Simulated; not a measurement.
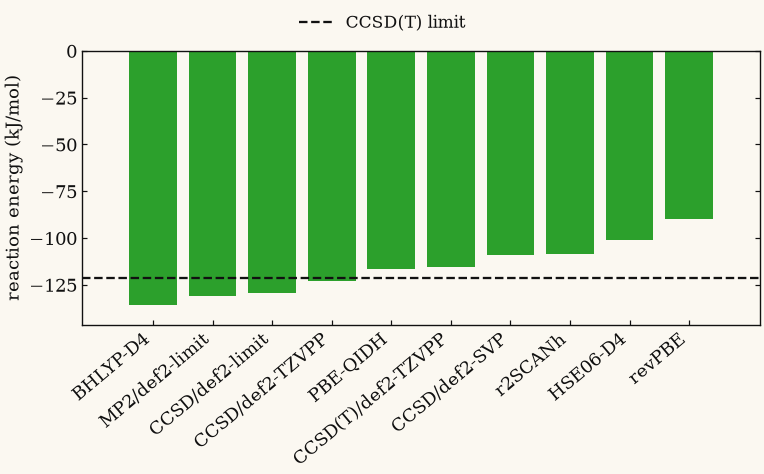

Electronic reaction energy of BSiNH₅Cl (B[SiH](N)Cl) + HBr (Br) → SiNH₃BrCl (N[SiH](Cl)Br) + BH₃ (B) (SMILES in brackets) at several levels (functionals in def2-TZVPP unless a basis is named), isolated molecules at PBE0-D4 triple-zeta geometries, minima by their frequencies, no zero-point or thermal terms. The line is frozen-core CCSD(T) at the basis limit (MP2 extrapolated from triple and quadruple zeta, plus CCSD(T) less MP2 in a smaller set). PBE-QIDH holds a correlation term that converges slowly with the basis, so part of the distance to the limit is basis error. No dispersion term is added to PBE-QIDH, r2SCANh and revPBE. The distance of CCSD/def2-TZVPP, CCSD(T)/def2-TZVPP and CCSD/def2-SVP to the limit includes basis error. The limit lies 6.4 kJ/mol from CCSD(T)/def2-TZVPP, so the line itself is uncertain by a part of that.

Q: Which level comes closest to the line (CCSD(T) limit), and which misses most?

A: Closest CCSD/def2-TZVPP (−123.0 kJ/mol), against −121.6 kJ/mol; farthest revPBE (−89.9 kJ/mol).

Q: Give the values.

A:
```
             level  kJ/mol  less CCSD(T) limit
          BHLYP-D4  −135.7               −14.0
    MP2/def2-limit  −130.7                −9.1
   CCSD/def2-limit  −129.3                −7.7
   CCSD/def2-TZVPP  −123.0                −1.3
          PBE-QIDH  −116.5                 5.2
CCSD(T)/def2-TZVPP  −115.2                 6.4
     CCSD/def2-SVP  −109.2                12.4
           r2SCANh  −108.7                12.9
          HSE06-D4  −101.1                20.5
            revPBE   −89.9                31.7
     CCSD(T) limit  −121.6                 0.0
```

Note: no scalar relativity up to krypton; outer-core shells are correlated without core-valence functions, which makes the correlated values less sure.
